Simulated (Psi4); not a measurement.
Single-point calculation of C2H4Si (part 3 of 3)

The same run, continued: C2H4Si, SMILES C#C[SiH3]; CASSCF/3-21G, RHF, DKH3 (Psi4 1.11). The geometry comes from this level: PBE0-D4/def2-TZVP (4 decimals).

Geometry of the input (Å):
```
C  -0.5807  -1.8714  0.1722
C  -0.2185  -0.7265  0.0624
Si 0.3298  1.0043  -0.1038
H  -0.9010  -2.8835  0.2693
H  -0.0945  1.5283  -1.4250
H  -0.2817  1.8181  0.9749
H  1.8079  1.0629  0.0044
```

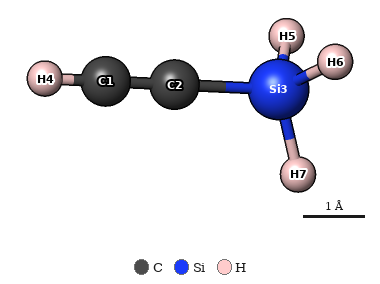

**Figure 1.** The structure as given in the input (ball-and-stick view, seen at a tilt; atoms are numbered from 1 in the order of the input).

**Output, continued**
```
            Ene     1.1419473    1.2288865    1.2831070    1.3525617    1.3527969
            Sym             A            A            A            A            A
            Occ             0            0            0            0            0

                          36           37           38           39

 1    C1 s          0.0025896    0.0243223   -0.0006158    0.0100795
 2    C1 s         -0.0280094   -0.0305031    0.7409462    1.3646456
 3    C1 px         0.0685046   -0.1856380   -0.0845114    0.1170919
 4    C1 py        -0.0372258   -0.5868139   -0.2671175    0.3701318
 5    C1 pz        -0.0543399    0.0562771    0.0256175   -0.0354978
 6    C1 s         -0.0936176    0.1163732   -3.8643354   -8.3336390
 7    C1 px        -0.1127427   -0.1414388   -0.6338948   -1.8606687
 8    C1 py        -0.0469776   -0.4464881   -2.0043081   -5.8814986
 9    C1 pz         0.0751240    0.0428769    0.1921672    0.5640658
 10   C2 s         -0.0028194   -0.0410148   -0.0572932   -0.0263213
 11   C2 s         -0.0087365   -0.2352996    1.2455963   -1.3934708
 12   C2 px        -0.0131795   -0.3030859    0.1206335    0.1334988
 13   C2 py         0.0102781   -0.9575999    0.3806336    0.4218178
 14   C2 pz         0.0108897    0.0918823   -0.0365721   -0.0404671
 15   C2 s          0.1351796    1.2564308    1.1269422    9.1661568
 16   C2 px        -0.0605261    0.3392014   -1.0364142   -1.7277621
 17   C2 py        -0.0946745    1.0709157   -3.2739206   -5.4607148
 18   C2 pz         0.0310680   -0.1028335    0.3141894    0.5237555
 19   SI3 s         0.0016870   -0.0018423    0.0081577    0.0098115
 20   SI3 s        -0.0030328    0.0100847   -0.0271293    0.0668966
 21   SI3 px        0.0919604   -0.0000306    0.0172199    0.0173193
 22   SI3 py       -0.0348664   -0.0001241    0.0542510    0.0544718
 23   SI3 pz       -0.0709057    0.0000126   -0.0052231   -0.0052493
 24   SI3 s         0.0589487   -0.1013981    0.3542492    0.9860074
 25   SI3 px       -0.2364257    0.0749116   -0.2078907   -0.2086970
 26   SI3 py        0.0686292    0.2365607   -0.6558114   -0.6578758
 27   SI3 pz        0.1795150   -0.0227223    0.0630356    0.0632550
 28   SI3 s        -0.1155997   -0.9114509    1.8161639   -0.1922076
 29   SI3 px        0.6321967    0.0930790   -0.1342475    0.0252490
 30   SI3 py       -0.2629536    0.2935665   -0.4237286    0.0804171
 31   SI3 pz       -0.4905049   -0.0281757    0.0406348   -0.0076553
 32   H4 s         -0.0087943   -0.8581244   -0.6162926   -0.5274063
 33   H4 s         -0.0267350    0.2494497    0.0144776   -1.4079709
 34   H5 s          0.1948629    0.0367278    0.0096450   -0.0564256
 35   H5 s         -0.2328674    0.1374019   -0.3828586    0.1243254
 36   H6 s         -1.1092920    0.0367307    0.0095513   -0.0565127
 37   H6 s          1.4366909    0.1373987   -0.3827682    0.1243044
 38   H7 s          0.7879393    0.0367843    0.0097416   -0.0563083
 39   H7 s         -0.9921443    0.1373046   -0.3829012    0.1243975

            Ene     1.3528212    1.5313033    1.6650144    2.2986086
            Sym             A            A            A            A
            Occ             0            0            0            0

	total time  =          1 seconds =       0.02 minutes
 MINTS: Wrapper to libmints.

   Calculation information:
      Number of threads:                 1
      Number of atoms:                   7
      Number of AO shells:              25
      Number of SO shells:              25
      Number of primitives:             45
      Number of atomic orbitals:        39
      Number of basis functions:        39

      Number of irreps:                  1
      Integral cutoff                 1.00e-12
      Number of functions per irrep: [  39 ]

 OEINTS: Overlap, kinetic, potential, dipole, and quadrupole integrals
         stored in file 35.

      Computing two-electron integrals...done
      Computed 279217 non-zero two-electron integrals.
        Stored in file 33.

   => Loading Basis Set <=

    Name: (3-21G AUX)
    Role: DECON
    Keyword: BASIS_RELATIVISTIC

 MINTS: Wrapper to libmints.

   Calculation information:
      Number of threads:                 1
      Number of atoms:                   7
      Number of AO shells:              25
      Number of SO shells:              25
      Number of primitives:             45
      Number of atomic orbitals:        39
      Number of basis functions:        39

      Number of irreps:                  1
      Integral cutoff                 1.00e-12
      Number of functions per irrep: [  39 ]

 OEINTS: Overlap, kinetic, potential, dipole, and quadrupole integrals
         stored in file 35.

      Computing two-electron integrals...done
      Computed 279217 non-zero two-electron integrals.
        Stored in file 33.

         ---------------------------------------------------------
                Multi-Configurational Self-Consistent Field
                            (a 'D E T C I' module)

         ---------------------------------------------------------

   ==> Parameters <==

    EX LEVEL       =        8      H0 BLOCKSIZE  =     1000
    VAL EX LEVEL   =        0      H0 GUESS SIZE =     1000
    H0COUPLINGSIZE =        0      H0 COUPLING   =       NO
    MAXITER        =       12      NUM PRINT     =       20
    NUM ROOTS      =        1      ICORE         =        1
    PRINT LVL      =        1      FCI           =      YES
    R CONV         = 1.00e-07      MIXED         =      YES
    E CONV         = 1.00e-06      MIXED4        =      YES
    R4S            =       NO      REPL OTF      =       NO
    DIAG METHOD    =      SEM      FOLLOW ROOT   =        0
    PRECONDITIONER = DAVIDSON      UPDATE        = DAVIDSON
    S              =   0.0000      Ms0           =      YES
    GUESS VECTOR   =  H0BLOCK      OPENTYPE      =     NONE
    COLLAPSE SIZE  =        1      HD AVG        = EVANGELISTI
    MAX NUM VECS   =       13      REF SYM       =     AUTO
    IOPEN        =       NO

    EX ALLOW       =  1  1  1  1  1  1  1  1
    STATE AVERAGE  =  0(1.00)

   ==> CI Orbital and Space information <==

   ------------------------------------
               Space    Total     A
   ------------------------------------
                 Nso       39    39
                 Nmo       39    39
               Ndocc       15    15
               Nsocc        0     0
   ------------------------------------
               MCSCF Spaces
   ------------------------------------
         Frozen DOCC        0     0
     Restricted DOCC       11    11
              Active        8     8
     Restricted UOCC       20    20
         Frozen UOCC        0     0
   ------------------------------------

   ==> Setting up CI strings <==

    There are 70 alpha and 70 beta strings
    The CI space requires 4900 (4.90E+03) determinants and 1 blocks

   ==> Setting up MCSCF integrals <==

  Using in-core PK algorithm.
   Calculation information:
      Number of atoms:                   7
      Number of AO shells:              25
      Number of primitives:             45
      Number of atomic orbitals:        39
      Number of basis functions:        39

      Integral cutoff                 1.00e-12
      Number of threads:                 1

  Performing in-core PK
  Using 609180 doubles for integral storage.
  We computed 47665 shell quartets total.
  Whereas there are 52975 unique shell quartets.

  ==> DiskJK: Disk-Based J/K Matrices <==

    J tasked:                  Yes
    K tasked:                  Yes
    wK tasked:                  No
    Memory [MiB]:             1220
    Schwarz Cutoff:          1E-12

   ==> Starting MCSCF iterations <==

        Iter         Total Energy       Delta E   Orb RMS    CI RMS  NCI NORB
   @MCSCF  1:   -365.539236756657   -3.7735e-02  3.29e-03  8.67e-07    8    1  Initial CI
      Warning! Maxstep = 0.62, scaling to 0.50
   @MCSCF  2:   -365.575277459559   -3.6041e-02  3.57e-03  1.97e-06   10    1  TS
   @MCSCF  3:   -365.584849229518   -9.5718e-03  1.79e-03  2.28e-06    9    1  TS
   @MCSCF  4:   -365.588882153565   -4.0329e-03  1.27e-03  1.12e-06    9    1  TS, DIIS
   @MCSCF  5:   -365.592744763491   -3.8626e-03  1.13e-03  1.19e-06    9    1  TS, DIIS
   @MCSCF  6:   -365.599722564735   -6.9778e-03  1.09e-03  9.49e-07   10    1  TS, DIIS
   @MCSCF  7:   -365.600779102709   -1.0565e-03  7.21e-04  8.36e-07    8    1  TS, DIIS
   @MCSCF  8:   -365.602503138889   -1.7240e-03  5.28e-04  2.33e-07   10    1  TS, DIIS
   @MCSCF  9:   -365.602664963374   -1.6182e-04  3.33e-04  3.05e-07    9    1  TS, DIIS
   @MCSCF 10:   -365.602696002808   -3.1039e-05  1.79e-04  1.36e-07    9    1  TS, DIIS
   @MCSCF 11:   -365.602730466360   -3.4464e-05  7.87e-05  1.30e-07    9    1  TS, DIIS
   @MCSCF 12:   -365.602740889937   -1.0424e-05  4.06e-05  3.36e-08   10    1  TS, DIIS
   @MCSCF 13:   -365.602743711095   -2.8212e-06  9.01e-06  1.91e-08   10    7  AH
   @MCSCF 14:   -365.602743734200   -2.3105e-08  2.78e-06  3.31e-09   10    5  AH

          @MCSCF has converged!

   @MCSCF Final Energy: -365.602743734199919

   Computing CI Natural Orbitals

   ==> Starting CI iterations <==

    H0 Block Eigenvalue = -365.59657692

    Simultaneous Expansion Method (Block Davidson Method)
    Using 1 initial trial vectors

     Iter   Root       Total Energy       Delta E      C RMS

   @CI  0:     0   -365.596576916695   -1.1541E+01   1.1158E-01
   @CI  1:     0   -365.602083209536   -5.5063E-03   3.4638E-02
   @CI  2:     0   -365.602637428685   -5.5422E-04   1.5193E-02
   @CI  3:     0   -365.602738438970   -1.0101E-04   3.1945E-03
   @CI  4:     0   -365.602743252193   -4.8132E-06   7.9564E-04
   @CI  5:     0   -365.602743666758   -4.1456E-07   3.4244E-04
   @CI  6:     0   -365.602743725833   -5.9075E-08   1.3478E-04 c

   ==> Energetics <==

    SCF energy =         -365.501501441884159
    Total MCSCF energy = -365.602743734199919

   ==> MCSCF root 0 information <==

    MCSCF Root 0 energy =  -365.602743725833136

   Active Space Natural occupation numbers:

         A   1.981257         A   1.975434         A   1.935201
         A   1.934884         A   0.065823         A   0.065081
         A   0.024336         A   0.017983

   The 20 most important determinants:

    *   1    0.957451  (    0,    0)  12AX 13AX 14AX 15AX
    *   2   -0.133979  (    6,    6)  12AX 13AX 15AX 17AX
    *   3   -0.133417  (    1,    1)  12AX 13AX 14AX 16AX
    *   4   -0.085042  (    1,    6)  12AX 13AX 14AA 15AB 16AA 17AB
    *   5   -0.085042  (    6,    1)  12AX 13AX 14AB 15AA 16AB 17AA
    *   6   -0.057201  (   17,   17)  12AX 14AX 15AX 18AX
    *   7   -0.056425  (   18,   18)  13AX 14AX 15AX 18AX
    *   8   -0.055093  (    0,    9)  12AX 13AX 14AA 15AA 16AB 17AB
    *   9   -0.055093  (    9,    0)  12AX 13AX 14AB 15AB 16AA 17AA
    *  10   -0.053007  (   37,   37)  12AX 14AX 15AX 19AX
    *  11   -0.044194  (   17,   38)  12AA 13AB 14AX 15AX 18AA 19AB
    *  12   -0.044194  (   38,   17)  12AB 13AA 14AX 15AX 18AB 19AA
    *  13   -0.042928  (   18,   37)  12AB 13AA 14AX 15AX 18AA 19AB
    *  14   -0.042928  (   37,   18)  12AA 13AB 14AX 15AX 18AB 19AA
    *  15    0.041935  (    9,    9)  12AX 13AX 16AX 17AX
    *  16   -0.029949  (    2,    5)  12AX 13AX 14AB 15AA 16AA 17AB
    *  17   -0.029949  (    5,    2)  12AX 13AX 14AA 15AB 16AB 17AA
    *  18   -0.028109  (   38,   38)  13AX 14AX 15AX 19AX
    *  19   -0.018826  (    5,    5)  12AX 13AX 14AX 17AX
    *  20   -0.018758  (    2,    2)  12AX 13AX 15AX 16AX

Properties will be evaluated at   0.000000,   0.000000,   0.000000 [a0]

Properties computed using the CASSCF density matrix

 Multipole Moments:

 ------------------------------------------------------------------------------------
     Multipole            Electronic (a.u.)      Nuclear  (a.u.)        Total (a.u.)
 ------------------------------------------------------------------------------------

 L = 1.  Multiply by 2.5417464519 to convert [e a0] to [Debye]
 Dipole X            :         -0.5762507            0.4931733           -0.0830774
 Dipole Y            :         -1.6676944            1.5559807           -0.1117137
 Dipole Z            :          0.1567461           -0.1496803            0.0070658
 Magnitude           :                                                    0.1393978

 ------------------------------------------------------------------------------------
```

**Standard output**
```
casscf/3-21G energy: -365.6027437258 Eh
```

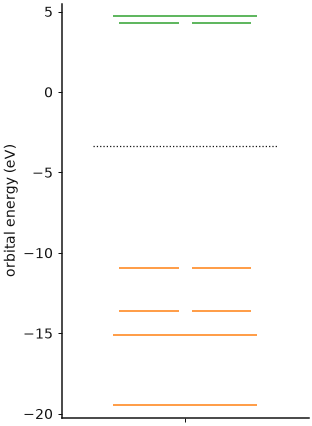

**Figure 2.** Orbital energies near the frontier (SCF reference); the dotted line parts filled from empty levels, and levels within 0.02 eV of each other stand side by side. Highest filled −10.93 eV, lowest empty 4.26 eV, 15.19 eV apart.

**Results in brief**

```json
{"quantity": "outcome", "value": "converged"}
{"quantity": "total energy", "value": "−365.602744 hartree"}
{"quantity": "SCF energy", "value": "−365.501501 hartree"}
{"quantity": "CASSCF energy", "value": "−365.602744 hartree"}
{"quantity": "correlation energy", "value": "−0.101242 hartree"}
{"quantity": "basis functions", "value": "39"}
{"quantity": "HOMO of the SCF reference", "value": "−10.93 eV"}
{"quantity": "LUMO of the SCF reference", "value": "4.26 eV"}
{"quantity": "hardware", "value": "1 thread of Intel Xeon (Sapphire Rapids), 176 GiB of memory available, shared host"}
{"quantity": "wall time", "value": "9.6 s"}
{"quantity": "peak memory", "value": "0.26 GiB"}
```

**Notes**

Settings noted for this run: print_mos set to true. Also noted for this run: active space taken by orbital order; may be a local solution.
